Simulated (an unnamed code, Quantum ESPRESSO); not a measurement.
# TiZn in the Bh ordering: electron–phonon coupling with Quantum ESPRESSO

What λ does ph.x give for TiZn in the Bh ordering, and how does it hang on the broadening? The first relaxation steps of the session are not shown, so no cell shown is the starting entry, unless a step says so.

Main program and level: the unnamed code and Quantum ESPRESSO 7.5; DFT LDA, scalar-relativistic, plane waves, PAW, in the first sound run; inputs show where later runs differ.

The structure was built from a prototype and need not be the compound's stable phase.

## 1. The cell after earlier relaxation steps

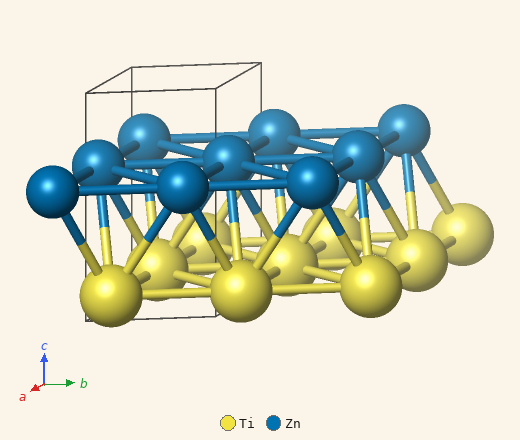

The starting structure, seen slightly off an axis (titanium yellow, zinc blue). 3×3×1 cells are drawn.

## 2. Tight relaxation

Phonons are second derivatives about the minimum, so the remaining forces must be small: the thresholds are tightened. Earlier relaxation steps are not shown.

The input, input.yaml:

```yaml
crystal:
  lattice:
    - [2.6559172435, -2.689e-06, 0.0]
    - [-1.327956293, 2.3000931477, 0.0]
    - [0.0, 0.0, 4.7023290985]
  atoms:
    - { symbol: Ti, position: [0.3333333333, 0.6666666667, 0.25] }
    - { symbol: Zn, position: [0.6666666667, 0.3333333333, 0.75] }
kpoints:
  mp_grid: { grid: [12, 12, 6] }
hamiltonian:
  xc: lda
scf:
  occupations: { method: methfessel_paxton, width: 0.2 }
output:
  forces: true
  stress: true
  eigenvalues: true
relax:
  adjacent_minimum: "off"
  f_tol: 0.001
  max_steps: 60
  cell: { stress_tol: 0.01 }
```

The run is started by

```console
> dft run input.yaml --threads 4 --pin off --max-ram 8192MiB --backend cpu --events-out ev --progress --plain --runs-dir out
```

Numbers of over 12 decimals in the logs are rounded to 6 here.

Log:

```text
[the first part of the log is left out]
  E_xc         = -234.966336
  E_vxc        = -178.662593  (∫ρ·V_xc dr)
  E_paw        = -2751.081811  (= ΣΔE_a)
  E_vpaw       = -562.655017  (= ΣTr[D̂ρ^β])
  E_aug_tail   = -0.000264  (compensation charges beyond the density's cutoff)
  E_ewald      = -2461.588839
  E_core_change = 1.883092  (= ΣΔE_core)
  E_smearing   = 0.002545  (= −TS)
  E_closure    = -0.000000  (closes the sum)
  Σ components = -5696.684309   (vs F -5696.684309, Δ=0.00e0)
--- Forces (eV/Å), atoms counted from 1 ---
  atom   1  Ti    -0.00000000    -0.00000000     0.00000000
  atom   2  Zn    -0.00000000     0.00000000     0.00000000
  max |Σ_I F_I| component: 3.70e-17 eV/Å
--- Stress (GPa, compression-positive) ---
       -0.001517       0.000000       0.000000
        0.000000      -0.001517       0.000000
        0.000000       0.000000      -0.004861
  P = ⅓ Tr σ = -0.0026 GPa (-0.026 kbar)
--- Band table (eV; the first three rows and the last of 76) ---
  k-point 0: bands = ["-42.1496", "-18.7915", "-18.0462", "-18.0462", "4.3547", "5.9864", "6.2332", "6.2332", "6.7247", "6.7247", "11.2652", "12.0293", "14.9630", "14.9630", "17.0970", "17.0970"]
  k-point 1: bands = ["-42.1495", "-18.7932", "-18.0462", "-18.0462", "4.4867", "6.0541", "6.2322", "6.2322", "6.7247", "6.7247", "10.3660", "12.4132", "14.9702", "14.9702", "17.0914", "17.0914"]
  k-point 2: bands = ["-42.1495", "-18.7965", "-18.0462", "-18.0462", "4.7628", "6.2302", "6.2302", "6.3000", "6.7245", "6.7245", "9.0798", "12.6419", "14.9849", "14.9849", "17.0799", "17.0799"]
  k-point 75: bands = ["-41.8777", "-18.8741", "-18.8721", "-18.5608", "6.1689", "6.2186", "6.2417", "6.2503", "6.4816", "12.5592", "12.6917", "13.4019", "13.9054", "15.4819", "15.8356", "18.2341"]
--- Relaxed structure (4 steps of the walk, 4 accepted, 1 SCFs on fresh bases) ---
  F+E_penalty+E_count = -5696.68430889 eV   max|allowed force component| = 1.850e-17 eV/Å   (the final SCF, on the basis selected at the relaxed cell)
  cell:  # Å, volume = 28.7144 Å³
    - [2.654796, -2.687868846809294e-6, 0.0]
    - [-1.327395, 2.299122, 0.0]
    - [0.0, 0.0, 4.704429]
  atoms:
    - { symbol: Ti, position: [0.333333, 0.666667, 0.25] }
    - { symbol: Zn, position: [0.666667, 0.333333, 0.75] }
```

Wall time 4 s (4 threads of Arm Neoverse V2, shared host); peak memory 0.37 GiB.

Little changed from the start: no atom moved by 0.005 Å and no cell edge by 0.1 %.

This step gave:

```yaml
pressure: -0.002632 GPa
volume_per_atom: 14.36 Å³
metallic_on_mesh: yes
gap_on_the_k_mesh: 0 eV
```

The largest force is now zero by symmetry and the largest stress component 0.0049 GPa.

## 3. Second program, ground state

ph.x needs a tightly converged ground state on the same k mesh; the cell is that of the step before.

This step: DFT LDA, scalar-relativistic, plane waves, GBRV ultrasoft pseudopotentials (Quantum ESPRESSO 7.5).

The input, pw.in:

```
&control
   calculation = 'scf'
   prefix = 'x'
   outdir = './tmp'
   pseudo_dir = './pseudo'
   tprnfor = .true.
   tstress = .true.
/
&system
   ibrav = 0
   nat = 2
   ntyp = 2
   ecutwfc = 52.0
   ecutrho = 416.0
   occupations = 'smearing'
   smearing = 'mv'
   degauss = 0.01469973
   nbnd = 26
/
&electrons
   conv_thr = 1.0d-11
   mixing_beta = 0.5
/
ATOMIC_SPECIES
 Ti     47.8670  Ti.upf
 Zn     65.3800  Zn.upf
CELL_PARAMETERS angstrom
     2.654795624   -0.000002688    0.000000000
    -1.327395484    2.299121796    0.000000000
     0.000000000    0.000000000    4.704428612
ATOMIC_POSITIONS crystal
 Ti     0.333333333   0.666666667   0.250000000
 Zn     0.666666667   0.333333333   0.750000000
K_POINTS automatic
 10 10 4 0 0 0
```

The run is started by

```console
> OMP_NUM_THREADS=1 mpirun -n 4 pw.x -nk 4 -in pw.in > pw.x.log
```

Log:

```text
Program PWSCF v.7.5

     This program is part of the open-source Quantum ESPRESSO suite
     for quantum simulation of materials; please cite
         "P. Giannozzi et al., J. Phys.:Condens. Matter 21 395502 (2009);
         "P. Giannozzi et al., J. Phys.:Condens. Matter 29 465901 (2017);
         "P. Giannozzi et al., J. Chem. Phys. 152 154105 (2020);
     in publications or presentations arising from this work. More details at

     Message from routine setup:
     using ibrav=0 with symmetry is DISCOURAGED, use correct ibrav instead

     G-vector sticks info
     --------------------
     sticks:   dense  smooth     PW     G-vecs:    dense   smooth      PW
     Sum         721     361    121                27801     9869    1727

     Using Slab Decomposition

     bravais-lattice index     =            0
     lattice parameter (alat)  =       5.0168  a.u.
     unit-cell volume          =     193.7744 (a.u.)^3
     number of atoms/cell      =            2
     number of atomic types    =            2
     number of electrons       =        32.00
     number of Kohn-Sham states=           26
     kinetic-energy cutoff     =      52.0000  Ry
     charge density cutoff     =     416.0000  Ry
     scf convergence threshold =      1.0E-11
     mixing beta               =       0.5000
     number of iterations used =            8  plain     mixing
     Exchange-correlation= SLA  PZ   NOGX NOGC
                           (   1   1   0   0   0   0   0)

     celldm(1)=   5.016837  celldm(2)=   0.000000  celldm(3)=   0.000000
     celldm(4)=   0.000000  celldm(5)=   0.000000  celldm(6)=   0.000000

     crystal axes: (cart. coord. in units of alat)
               a(1) = (   1.000000  -0.000001   0.000000 )
               a(2) = (  -0.499999   0.866026   0.000000 )
               a(3) = (   0.000000   0.000000   1.772049 )

     reciprocal axes: (cart. coord. in units 2 pi/alat)
               b(1) = (  1.000001  0.577349 -0.000000 )
               b(2) = (  0.000001  1.154701 -0.000000 )
               b(3) = ( -0.000000 -0.000000  0.564318 )

     PseudoPot. # 1 for Ti read from file:
     ./pseudo/Ti.upf
     Pseudo is Ultrasoft + core correction, Zval = 12.0
     Using radial grid of  851 points,  6 beta functions with:
                l(1) =   0
                l(2) =   0
                l(3) =   1
                l(4) =   1
                l(5) =   2
                l(6) =   2
     Q(r) pseudized with  6 coefficients,  rinner =    1.000   1.000   1.000
                                                       1.000   1.000

     PseudoPot. # 2 for Zn read from file:
     ./pseudo/Zn.upf
     Pseudo is Ultrasoft, Zval = 20.0
     Using radial grid of  943 points,  6 beta functions with:
                l(1) =   0
                l(2) =   0
                l(3) =   1
                l(4) =   1
                l(5) =   2
                l(6) =   2
     Q(r) pseudized with  8 coefficients,  rinner =    1.100   1.100   1.100
                                                       1.100   1.100

     atomic species   valence    mass     pseudopotential
     Ti               12.00    47.86700     Ti( 1.00)
     Zn               20.00    65.38000     Zn( 1.00)

      6 Sym. Ops. (no inversion) found ( 3 have fractional translation)

   Cartesian axes

     site n.     atom                  positions (alat units)
         1        Ti     tau(   1) = (   0.0000006   0.5773503   0.4430123  )
         2        Zn     tau(   2) = (   0.5000003   0.2886746   1.3290369  )

     number of k points=    54  Marzari-Vanderbilt smearing, width (Ry)=  0.0147
                       cart. coord. in units 2pi/alat
        k(    1) = (   0.0000000   0.0000000   0.0000000), wk =   0.0050000
        k(    2) = (   0.0000000   0.0000000   0.1410796), wk =   0.0100000
        k(    3) = (   0.0000000   0.0000000  -0.2821592), wk =   0.0050000
        k(    4) = (   0.0000001   0.1154701   0.0000000), wk =   0.0300000
        k(    5) = (   0.0000001   0.1154701   0.1410796), wk =   0.0600000
        k(    6) = (   0.0000001   0.1154701  -0.2821592), wk =   0.0300000
        k(    7) = (   0.0000002   0.2309401   0.0000000), wk =   0.0300000
        k(    8) = (   0.0000002   0.2309401   0.1410796), wk =   0.0600000
        k(    9) = (   0.0000002   0.2309401  -0.2821592), wk =   0.0300000
        k(   10) = (   0.0000004   0.3464102   0.0000000), wk =   0.0300000
        k(   11) = (   0.0000004   0.3464102   0.1410796), wk =   0.0600000
        k(   12) = (   0.0000004   0.3464102  -0.2821592), wk =   0.0300000
        k(   13) = (   0.0000005   0.4618802   0.0000000), wk =   0.0300000
        k(   14) = (   0.0000005   0.4618802   0.1410796), wk =   0.0600000
        k(   15) = (   0.0000005   0.4618802  -0.2821592), wk =   0.0300000
        k(   16) = (  -0.0000006  -0.5773503   0.0000000), wk =   0.0150000
[...]
k(   47) = (   0.2000006   0.5773501   0.1410796), wk =   0.0600000
        k(   48) = (   0.2000006   0.5773501  -0.2821592), wk =   0.0300000
        k(   49) = (   0.1999995  -0.4618804   0.0000000), wk =   0.0300000
        k(   50) = (   0.1999995  -0.4618804   0.1410796), wk =   0.0600000
        k(   51) = (   0.1999995  -0.4618804  -0.2821592), wk =   0.0300000
        k(   52) = (   0.3000005   0.5196149   0.0000000), wk =   0.0300000
        k(   53) = (   0.3000005   0.5196149   0.1410796), wk =   0.0600000
        k(   54) = (   0.3000005   0.5196149  -0.2821592), wk =   0.0300000

     Dense  grid:    27801 G-vectors     FFT dimensions: (  36,  36,  60)

     Smooth grid:     9869 G-vectors     FFT dimensions: (  24,  24,  48)

     Check: negative core charge=   -0.000004

     Initial potential from superposition of free atoms

     starting charge      30.9999, renormalised to      32.0000

     negative rho (up, down):  4.699E-04 0.000E+00
     Starting wfcs are   23 randomized atomic wfcs +    3 random wfcs

     Self-consistent Calculation

     iteration #  1     ecut=    52.00 Ry     beta= 0.50
     Davidson diagonalization with overlap
     ethr =  1.00E-02,  avg # of iterations =  4.9

     total energy              =    -503.80846760 Ry
     estimated scf accuracy    <     115.01380245 Ry

     iteration #  2     ecut=    52.00 Ry     beta= 0.50
     Davidson diagonalization with overlap
     ethr =  1.00E-02,  avg # of iterations =  6.7

     total energy              =    -564.98761248 Ry
     estimated scf accuracy    <     255.29554944 Ry

     iteration #  3     ecut=    52.00 Ry     beta= 0.50
[...]
-110.4535 -65.0592 -65.0592 -65.0351 -40.8239 -17.4642 -16.7184 -16.7184
     5.9610   7.5000   7.6026   7.6026   8.0869   8.0869  11.0236  13.8781
    16.2937  16.2937  18.4111  18.4111  21.3740  29.7200  32.2936  33.7308
    33.7308  36.5009

          k = 0.0000 0.0000-0.2822 (  1220 PWs)   bands (ev):

  -110.4535 -65.0592 -65.0592 -65.0352 -40.8238 -17.4677 -16.7184 -16.7184
     6.2449   7.6006   7.6006   7.9148   8.0868   8.0868   9.6999  14.0153
    16.3086  16.3086  18.3995  18.3995  23.7214  26.9416  32.3524  33.5904
    33.5904  34.8151

          k = 0.0000 0.1155 0.0000 (  1224 PWs)   bands (ev):

  -110.4533 -65.0621 -65.0599 -65.0348 -40.8014 -17.4414 -16.8376 -16.7444
     5.9886   7.4036   7.5680   7.6736   7.9954   8.0726  12.9010  13.4291
    16.0061  16.5516  18.3482  18.4962  19.8437  30.1945  32.0433  32.6759
    32.7729  35.3377

          k = 0.0000 0.1155 0.1411 (  1222 PWs)   bands (ev):

  -110.4533 -65.0621 -65.0599 -65.0348 -40.8013 -17.4445 -16.8375 -16.7444
     6.2386   7.5522   7.5702   7.6717   7.9937   8.0736  11.3427  14.0884
    16.0213  16.5662  18.1171  18.3280  21.7228  29.7965  30.5998  32.2251
    32.6960  34.1312

          k = 0.0000 0.1155-0.2822 (  1228 PWs)   bands (ev):

  -110.4533 -65.0621 -65.0600 -65.0349 -40.8012 -17.4477 -16.8374 -16.7444
[...]
32.4161  33.6954

          k = 0.0000 0.2309 0.0000 (  1218 PWs)   bands (ev):

[...]
32.2540  33.8875

          k = 0.0000 0.2309 0.1411 (  1230 PWs)   bands (ev):

[...]
31.4460  32.8370

          k = 0.0000 0.2309-0.2822 (  1224 PWs)   bands (ev):

[...]
30.8543  32.3792

          k = 0.0000 0.3464 0.0000 (  1222 PWs)   bands (ev):

[...]
31.4583  33.2540

          k = 0.0000 0.3464 0.1411 (  1234 PWs)   bands (ev):

[...]
30.5920  32.7744

          k = 0.0000 0.3464-0.2822 (  1226 PWs)   bands (ev):

[...]
29.2075  31.4172

          k = 0.0000 0.4619 0.0000 (  1234 PWs)   bands (ev):

[...]
29.3657  32.0366

          k = 0.0000 0.4619 0.1411 (  1227 PWs)   bands (ev):

[...]
29.5525  31.8561

          k = 0.0000 0.4619-0.2822 (  1234 PWs)   bands (ev):

[...]
k =-0.0000-0.5774 0.0000 (  1232 PWs)   bands (ev):

[...]
k =-0.0000-0.5774 0.1411 (  1232 PWs)   bands (ev):

[...]
k =-0.0000-0.5774-0.2822 (  1240 PWs)   bands (ev):

[...]
k = 0.1000 0.1732 0.0000 (  1225 PWs)   bands (ev):

[...]
k = 0.1000 0.1732 0.1411 (  1223 PWs)   bands (ev):

[...]
k = 0.1000 0.1732-0.2822 (  1216 PWs)   bands (ev):

[...]
k = 0.1000 0.2887 0.0000 (  1221 PWs)   bands (ev):

[...]
k = 0.1000 0.2887 0.1411 (  1227 PWs)   bands (ev):

[...]
k = 0.1000 0.2887-0.2822 (  1224 PWs)   bands (ev):

[...]
k = 0.1000 0.4041 0.0000 (  1230 PWs)   bands (ev):

[...]
k = 0.1000 0.4041 0.1411 (  1231 PWs)   bands (ev):

[...]
k = 0.1000 0.4041-0.2822 (  1228 PWs)   bands (ev):

[...]
k = 0.1000 0.5196 0.0000 (  1233 PWs)   bands (ev):

[...]
k = 0.1000 0.5196 0.1411 (  1230 PWs)   bands (ev):

[...]
k = 0.1000 0.5196-0.2822 (  1232 PWs)   bands (ev):

[...]
k = 0.1000-0.5196 0.0000 (  1233 PWs)   bands (ev):

[...]
k = 0.1000-0.5196 0.1411 (  1230 PWs)   bands (ev):

[...]
k = 0.1000-0.5196-0.2822 (  1232 PWs)   bands (ev):

[...]
k = 0.1000-0.4041 0.0000 (  1230 PWs)   bands (ev):

[...]
k = 0.1000-0.4041 0.1411 (  1231 PWs)   bands (ev):

[...]
k = 0.1000-0.4041-0.2822 (  1228 PWs)   bands (ev):

[...]
k = 0.1000-0.2887 0.0000 (  1221 PWs)   bands (ev):

[...]
k = 0.1000-0.2887 0.1411 (  1227 PWs)   bands (ev):

[...]
k = 0.1000-0.2887-0.2822 (  1224 PWs)   bands (ev):

[...]
k = 0.2000 0.3464 0.0000 (  1236 PWs)   bands (ev):

[...]
k = 0.2000 0.3464 0.1411 (  1229 PWs)   bands (ev):

[...]
k = 0.2000 0.3464-0.2822 (  1220 PWs)   bands (ev):

[...]
k = 0.2000 0.4619 0.0000 (  1224 PWs)   bands (ev):

[...]
k = 0.2000 0.4619 0.1411 (  1227 PWs)   bands (ev):

[...]
k = 0.2000 0.4619-0.2822 (  1230 PWs)   bands (ev):

[...]
k = 0.2000 0.5774 0.0000 (  1222 PWs)   bands (ev):

[...]
k = 0.2000 0.5774 0.1411 (  1223 PWs)   bands (ev):

[...]
28.3951  29.3836

          k = 0.2000 0.5774-0.2822 (  1230 PWs)   bands (ev):

[...]
29.6791  31.4747

          k = 0.2000-0.4619 0.0000 (  1224 PWs)   bands (ev):

[...]
29.6167  29.7662

          k = 0.2000-0.4619 0.1411 (  1227 PWs)   bands (ev):

[...]
28.3148  31.1661

          k = 0.2000-0.4619-0.2822 (  1230 PWs)   bands (ev):

[...]
29.0856  30.3736

          k = 0.3000 0.5196 0.0000 (  1216 PWs)   bands (ev):

[...]
7.4602   7.4822   7.6620   7.7061   7.8868  13.6021  14.3270  14.3765
    15.2983  15.6702  18.1711  19.0261  20.3851  24.0232  25.6076  26.2005
    27.8279  28.5971

          k = 0.3000 0.5196 0.1411 (  1219 PWs)   bands (ev):

  -110.4503 -65.0831 -65.0775 -65.0315 -40.5559 -17.6477 -17.4206 -17.2329
     7.4527   7.5002   7.6458   7.7184   7.8730  13.3602  14.4035  14.6666
    15.3385  15.5947  18.5501  19.3635  19.7594  22.9768  25.1425  25.4724
    28.4633  30.6220

          k = 0.3000 0.5196-0.2822 (  1222 PWs)   bands (ev):

  -110.4503 -65.0831 -65.0774 -65.0316 -40.5559 -17.6474 -17.4205 -17.2334
     7.4672   7.4817   7.6547   7.7229   7.8573  13.1661  14.5544  14.6349
    15.2614  16.6584  17.0908  19.8550  20.8181  21.6177  24.1587  25.1383
    30.6006  32.4704

     the Fermi energy is    15.0374 ev

!    total energy              =    -580.49109979 Ry
     estimated scf accuracy    <          1.1E-12 Ry
     smearing contrib. (-TS)   =       0.00046173 Ry
     internal energy E=F+TS    =    -580.49156152 Ry

     The total energy is F=E-TS. E is the sum of the following terms:
     one-electron contribution =    -412.99230788 Ry
     hartree contribution      =     219.99223607 Ry
     xc contribution           =     -59.53730162 Ry
     ewald contribution        =    -327.95418810 Ry

     convergence has been achieved in  21 iterations

     negative rho (up, down):  3.074E-04 0.000E+00

     Forces acting on atoms (cartesian axes, Ry/au):

     atom    1 type  1   force =     0.00000000    0.00000000    0.00000000
     atom    2 type  2   force =     0.00000000    0.00000000   -0.00000000

     Total force =     0.000000     Total SCF correction =     0.000000

     Computing stress (Cartesian axis) and pressure

     negative rho (up, down):  3.074E-04 0.000E+00
          total   stress  (Ry/bohr**3)                   (kbar)     P=       -3.64
  -0.00002208   0.00000000   0.00000000           -3.25        0.00        0.00
   0.00000000  -0.00002208   0.00000000            0.00       -3.25        0.00
   0.00000000   0.00000000  -0.00003014            0.00        0.00       -4.43

     Writing all to output data dir ./tmp/x.save/ :
     XML data file, charge density, pseudopotentials, collected wavefunctions

   JOB DONE.
```

This step gave:

* pressure: -0.3643 GPa

With these potentials, mesh and smearing the cell is at -0.36 GPa.

(Part 1 of 4 ends here.)

[Logs are printed without paths, hosts, clocks, repeated set-up lines and the standing remarks that a program may print on its own settings, such as how far it seeks lower states.]

[Hosts, paths, dates, database ids (printed as entryN), source tags and the programs' standing remarks are cut or masked in the printed files.]
